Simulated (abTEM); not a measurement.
# Intensity of 200 against tilt in Sr₃SnO

Sr₃SnO in the cubic space group Pm3̄m, a = 5.181 Å. A beam of 200 keV electrons is tilted in steps through the Bragg condition of 200 (1.0 on the axis, a tilt of 4.84 mrad), in a multislice simulation (abTEM) with the atoms at rest. It is also turned 46 mrad off the zone axis [001], so that at the Bragg condition 80 % or more of the intensity stays in the row of reflections through the direct beam and 200.

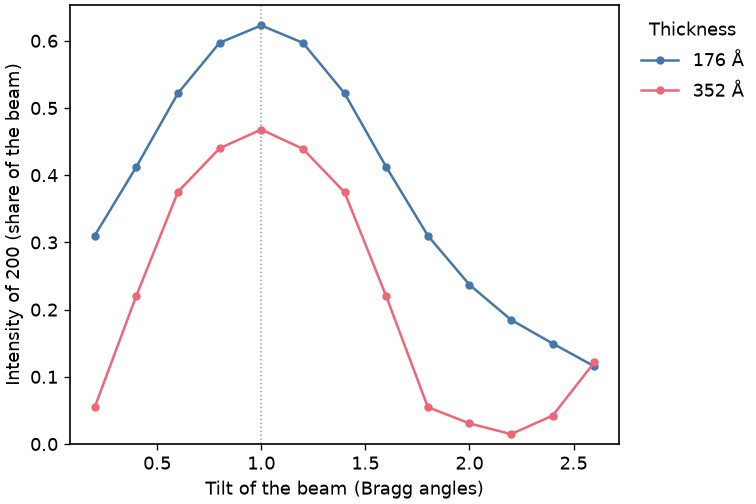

Behind 176 Å the curve is a single broad hump of 62 %. Behind 352 Å the highest value shown is 47 %, at the Bragg condition.

Measured cost: 49 s on 1 thread of Arm Neoverse N1, shared host (abTEM, rocking curves, Sr3SnO).
